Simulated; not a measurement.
# Cs: single-point calculation

The run: single-point calculation of Cs (P6₃/mmc, 2 atoms in the cell). Method and program: DFT, PBEsol, all-electron PAW with datasets made for the crystal, scalar-relativistic, no spin polarisation.

It belongs to a series of runs on one base structure; here: volume scaled by 0.45, crystal datasets. Figures and captions count atoms from 1; the log counts them from 0 in places.

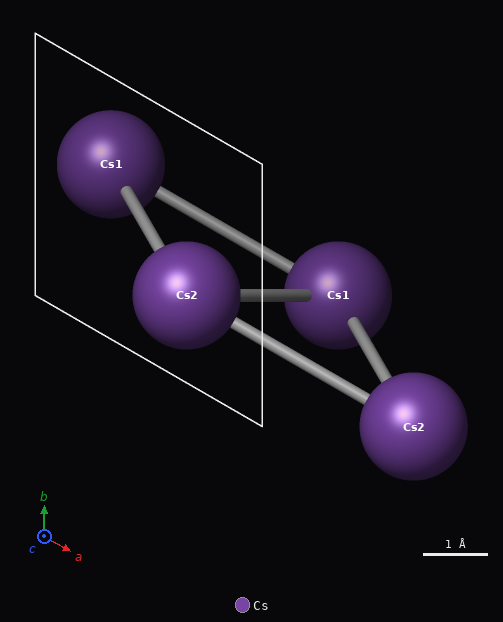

Fig. 1: The structure (ball-and-stick view of the cell of the calculation, repeated 2 × 1 × 1, along the c axis; atoms are numbered from 1 in the order of the input). An atom can appear more than once, as a periodic image. Near neighbours in the periodic cell (some may lie outside the picture): Cs has 12 Cs at 4.12 to 4.14 Å.

The input
```yaml
crystal:
  lattice:
    - [4.1379468344, 0.0, 0.0]
    - [-2.0689734172, 3.5835670781, 0.0]
    - [0.0, 0.0, 6.7034738717]
  atoms:
    - { symbol: Cs, position: [0.3333333333, 0.6666666667, 0.25] }
    - { symbol: Cs, position: [0.6666666667, 0.3333333333, 0.75] }
kpoints:
  mp_grid: { grid: [8, 8, 5] }
scf:
  occupations: { method: fermi_dirac, width: 0.08 }
hamiltonian:
  xc: pbesol
  pseudopotentials: { kind: all_electron, datasets: crystal }
output:
  forces: true
  stress: true
  eigenvalues: true
```

Run on 1 thread of Arm Neoverse V1, 24 GiB of memory available, shared host.

Launch command:
```bash
dft run input.yaml --threads 1 --pin off --max-ram 2048MiB --backend cpu --events-out ev --progress --plain --runs-dir out
```

Log
```
hamiltonian.pseudopotentials.datasets: crystal makes datasets for this crystal and solves the spheres of its atoms anew in each pass: cutoff 200.0 eV, the density's 800.0 eV; recipe 100750ddbca5.33, for an error of 0.50 meV an atom under PBE, 1.0 meV for the cell; an energy difference from a run of another recipe may be off by several times the error for the cell, under r2SCAN by more, where some 0.1 meV an atom stays at smaller errors; Cs in spheres of 1.376 Å, 9 of its electrons in bands
Engine: dft, aarch64-unknown-linux-gnu
Pseudopotentials: kind: all_electron
Pseudopotential: Cs, paw, valence charge 9, recommended cutoff 200 eV (normal), crystal/all_electron/pbesol/scalar/gaussian/Cs, Koelling and Harmon's equation, gaussian nucleus
Functional definition: PBEsol
  exchange = pbesol_x
  correlation = pbesol_c
Crystal: 2 atoms, lattice volume = 99.403 Å³
Basis set: ecut = 200 eV, 627 PW (Γ), exchange–correlation on 40×40×64 points (8 copies of the dense FFT grid, shifted against one another)
Bands: 13, of which v1, the nominal top of the filled ones, is band 9 counted from 1 (8 counted from 0)
Symmetry: 24 space group operations
Space group: P63/mmc (ITA 194), of the structure as read, at distance tolerance 4.6e-5 Å
k-points: 30 of 320
Non-local potential: Cs, projectors of the file, l = 0: 2, l = 1: 1, l = 2: 2, l = 3: 2
PAW form: soft (Blöchl's): semilocal exchange-correlation on the pseudo side does not see the compensation charge
PAW one-centre angular grid: Cs, 194 points (default); XC on its mesh's 1853 points in the sphere
Initial density: superposition of atomic densities (neutral atoms: chi_scale 0, normalization atom)
Initial wavefunctions: pseudopotential atomic-orbital guess
Functional: x = pbesol(κ = 0.804, μ = 0.12345679012345678), c = pbesol(β = 0.046)
iter 1 solved again at ethr=1.13e-3 eV; its pass at ethr=1.00e-1 eV (dr2=2.04e-1 eV) is discarded
SCF iter   1: F=—  HF=-423600.338687 eV  |F-HF|=—  |Δ(HF+E_count)|=         —  Δρ=1.18e-2  dr2=2.23e-1  ethr=1.13e-3  ⟨swp⟩=7.9  Hψ=2783  notcnv=0
preconditioner: auto → Kerker (q_TF=auto, 2.052 Å⁻¹)  [metal: Δε(μ)=0.073 eV  Ē_g=10.221 eV  σ=0.080 eV  W_gap=0.22  n_scr=22 (ndim 8)  ℏωp=13.9 eV  f_vac=0.000  D(μ)=3.28/eV (n_scr^D=22)]
SCF iter   2: F=—  HF=-423600.276928 eV  |F-HF|=—  |Δ(HF+E_count)|=   6.18e-2  Δρ=7.16e-3  dr2=9.72e-2  ethr=1.13e-3  ⟨swp⟩=2.0  Hψ=768  notcnv=0
iter 3 solved again at ethr=1.93e-5 eV; its pass at ethr=5.40e-4 eV (dr2=3.47e-3 eV) is discarded
SCF iter   3: F=—  HF=-423600.241591 eV  |F-HF|=—  |Δ(HF+E_count)|=   3.53e-2  Δρ=1.81e-3  dr2=3.59e-3  ethr=1.93e-5  ⟨swp⟩=3.4  Hψ=1805  notcnv=0
SCF iter   4: F=—  HF=-423600.241943 eV  |F-HF|=—  |Δ(HF+E_count)|=   3.52e-4  Δρ=8.59e-4  dr2=1.34e-3  ethr=1.93e-5  ⟨swp⟩=2.2  Hψ=701  notcnv=0
SCF iter   5: F=—  HF=-423600.241916 eV  |F-HF|=—  |Δ(HF+E_count)|=   2.69e-5  Δρ=3.27e-4  dr2=1.29e-4  ethr=7.43e-6  ⟨swp⟩=2.8  Hψ=942  notcnv=0
SCF iter   6: F=—  HF=-423600.241896 eV  |F-HF|=—  |Δ(HF+E_count)|=   2.01e-5  Δρ=1.13e-4  dr2=1.58e-5  ethr=7.14e-7  ⟨swp⟩=3.6  Hψ=970  notcnv=0
SCF iter   7: F=—  HF=-423600.241893 eV  |F-HF|=—  |Δ(HF+E_count)|=   2.50e-6  Δρ=2.19e-5  dr2=6.46e-7  ethr=8.80e-8  ⟨swp⟩=4.0  Hψ=989  notcnv=0
SCF iter   8: F=-423600.241894 eV  HF=-423600.241894 eV  |F-HF|=4.66e-9  |Δ(HF+E_count)|=   5.31e-8  Δρ=3.94e-6  dr2=2.46e-8  ethr=3.59e-9  ⟨swp⟩=4.1  Hψ=974  notcnv=0
SCF 1 converged in 8 iterations: F = -423600.241896 eV  dr2 = 2.46e-8
  Residual-converged pass: ⟨swp⟩=5.8  Hψ=1370  notcnv=0  max |occ|·‖R‖ = 5.3e-6 eV (tolerance 5.3e-6 eV)  dr2=2.72e-8  dr2_onsite=5.60e-9  max |Δocc| = 4.8e-9
  greatest PAW one-centre occupation: 0.927 electrons in one spin orbital (limit 2), on the Cs atom at site 1 (counted from 0), in its partial waves of l = 0
SCF converged after 8 iterations
Free energy (F): -423600.241896 eV
Harris-Foulkes:  -423600.241896 eV  (|F-HF|=4.66e-9)
Internal energy: -423600.172992 eV  (E = F + TS)
E sigma→0 (E₀):  -423600.207444 eV
Entropy (-TS):   -0.068904 eV (-34.452 meV/atom)
Past the cutoff: the bands carry plane waves up to 1.75 times it, of which those up to 1.5 times it add -0.000217 eV an atom, each by itself; the spheres take 0.000051 eV an atom off the energy for waves past 1.75 times it
By the cutoff:   a pressure is off by up to 0.004 GPa (1.2 times the spheres' own share and the shells' term, over an atom's volume, and 0.004 GPa: a bound that held against runs at twice the plane waves)
Past the cutoffs: a stress includes 0.0001 GPa for waves and charges beyond them, in addition to the slope of what the spheres take
In the spheres:  the bands' charges fall short by 8.2e-7 e at most (sound up to 1e-3)
Fermi energy:    10.022453 eV
--- Per-component energies (eV) ---
  E_band       = -41.021122
  E_kinetic    = 352.563609
  E_local      = -400.114250  (includes V_loc(G=0)·N_el)
  E_nonlocal   = -47.149837
  E_hartree    = 153.316527
  E_xc         = -261.575362
  E_vxc        = -322.407323  (∫ρ·V_xc dr)
  E_paw        = -424221.310635  (= ΣΔE_a)
  E_vpaw       = -1670.854823  (= ΣTr[D̂ρ^β])
  E_ewald      = -916.214165
  E_smearing   = -0.068904  (= −TS)
  E_closure    = 1740.311121  (closes the sum)
  Σ components = -423600.241896   (vs F -423600.241896, Δ=0.00e0)
  The terms above E_closure are by the made datasets' own strengths, without shells solved beside the bands.
--- Forces (eV/Å), atoms counted from 1 ---
  atom   1  Cs     0.00000000    -0.00000000    -0.00000000
  atom   2  Cs    -0.00000000     0.00000000     0.00000000
  max |Σ_I F_I| component: 2.31e-18 eV/Å
--- Stress (GPa, compression-positive) ---
        3.983726       0.000000      -0.000000
        0.000000       3.983726       0.000000
       -0.000000       0.000000       4.028017
  P = ⅓ Tr σ = 3.9985 GPa (39.985 kbar)
--- Band table (eV; the first three rows and the last of 30) ---
  k-point 0: bands = ["-13.7971", "-13.5765", "-1.4177", "-0.0215", "-0.0215", "0.1799", "0.1799", "0.1989", "7.9399", "9.5628", "12.7568", "12.7568"]
  k-point 1: bands = ["-13.7768", "-13.5984", "-1.2878", "-0.0027", "-0.0027", "0.0098", "0.1602", "0.1602", "8.2322", "9.5873", "12.6036", "12.6678"]
  k-point 2: bands = ["-13.7230", "-13.6549", "-0.9294", "-0.4397", "0.0469", "0.0469", "0.1091", "0.1091", "8.9140", "9.4759", "12.1000", "12.1464"]
  k-point 29: bands = ["-13.5388", "-13.5295", "-1.1590", "-1.1104", "-0.7579", "-0.6176", "-0.1309", "-0.0722", "10.2646", "10.6208", "11.1774", "11.2185"]
```

Summary

```csv
quantity,value
outcome,converged
space group (tolerance 0.01 Å),P6₃/mmc (194)
electrons in bands (core shells apart),18
free energy,−423600.2419 eV
Fermi energy,10.022 eV
pressure,4.00 GPa
largest force (length of the vector),under 0.001 eV/Å
wall time,5.3 s
peak memory,0.37 GiB
```
